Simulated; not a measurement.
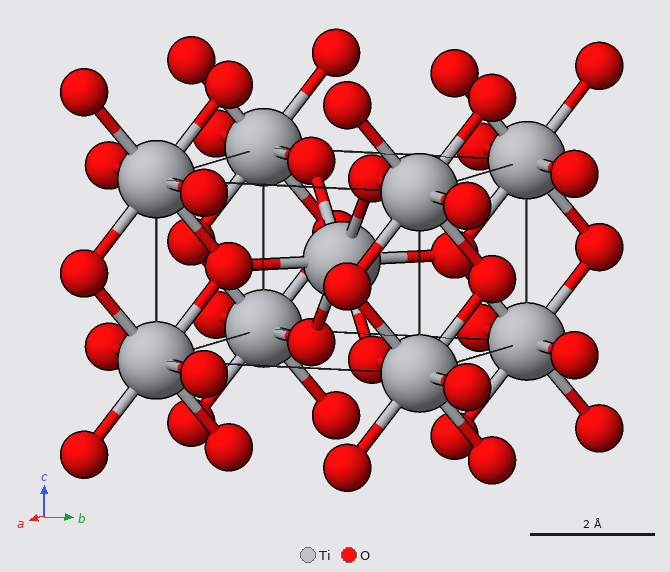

The crystal in a ball-and-stick representation, seen slightly off an axis. The conventional unit cell is drawn as a box. Some atoms of the next cells are drawn as well.

TiO$_{2}$, space group P4_2/mnm (No. 136), a = 4.60 Å, b = 4.60 Å, c = 2.95 Å, α = 90.00°, β = 90.00°, γ = 90.00°.

Electronic-structure method: DFT, r2SCAN, plane waves, PAW. Parameters: 500 eV cutoff, k-grid 4×4×8, no spin polarisation.

Metal or not?

A semiconductor at this level, with a gap of 2.22 eV, direct.

What value of the electronic dielectric constant results?

ε∞ averages 7.0.

The cell started as a structure type filled with these elements by a generator (whether the compound takes this form wasn't checked). Earlier steps of the study may have refined or changed the cell and positions. It was the input of a calculation with the program.

The run behind this (6 atoms in its input) took 24 s of wall time on one NVIDIA H100 GPU, with 2 threads of AMD EPYC 7R13 (Zen 3). The host was shared, and the program was a development build.
